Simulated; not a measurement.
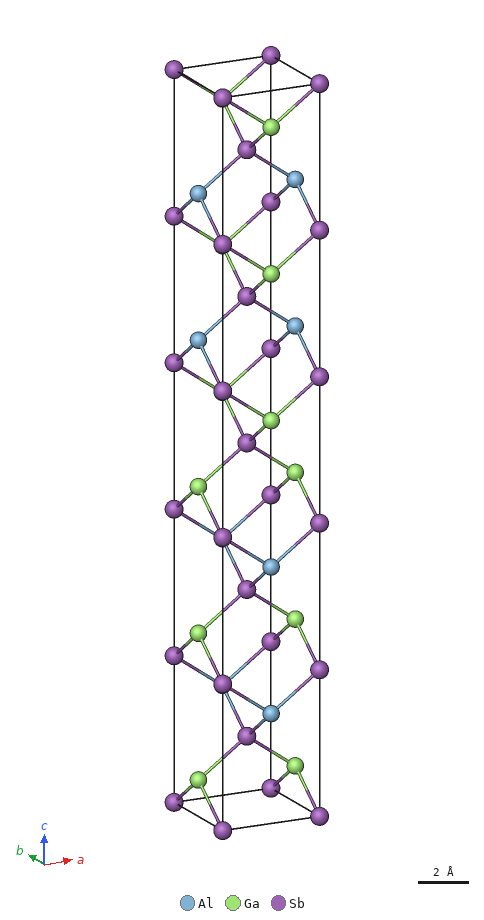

An orthographic ball-and-stick view of the structure, slightly off an axis. The lines enclose the conventional unit cell; boundary atoms appear with their images.

Al2Ga3Sb5, space group I-4m2 (No. 119), a = 4.398 Å, b = 4.398 Å, c = 31.085 Å, α = 90.00°, β = 90.00°, γ = 90.00°. Provenance: a structure type filled with these elements by a generator (whether the compound takes this form wasn't checked). Earlier steps of the study, as a rule a relaxation of our own, may have changed the cell and positions, so they can lie some per cent off the listed ones. It went into a calculation with the program.

This one geometry was computed with an electronic-structure code (DFT, plane waves, PAW) at three levels of theory: r2SCAN, PBE and LDA.

> Which level gives the highest pressure at this volume, and what does that say about its equilibrium volume?

Highest: PBE (0.0 GPa), which points to the largest equilibrium volume. Lowest, with the smallest volume: LDA (-3.4 GPa). Levels within 0.5 GPa of each other can't be told apart.

> How does the band gap change with the level of theory?

LDA: a gap of 0.06 eV, direct; PBE: a gap of 0.24 eV, direct; r2SCAN: a gap of 0.64 eV, direct.

> Collect the results in a table.

| level | cutoff (eV) | k-mesh of the run's cell | gap (eV) | pressure (GPa) |
| --- | --- | --- | --- | --- |
| r2SCAN | 500 | 12×12×12 | 0.64 | -1.6 |
| PBE | 420 | 12×12×12 | 0.24 | 0.0 |
| LDA | 420 | 12×12×12 | 0.06 | -3.4 |

Gaps are taken on the k-mesh, the band path or extra points of each run.

Wall time of the runs with 10 atoms in the input: PBE single point, 5.4 min; LDA single point, 7.4 min; r2SCAN single point, 8.5 min. They ran on 4 threads of Intel Xeon Platinum 8488C (Sapphire Rapids). Launch command: `dft run input.yaml --threads 4 --pin off --max-ram 8192MiB --backend cpu --events-out ev --progress --plain --runs-dir out`. This isn't a like-for-like benchmark. The hosts were shared, and the program was a development build.
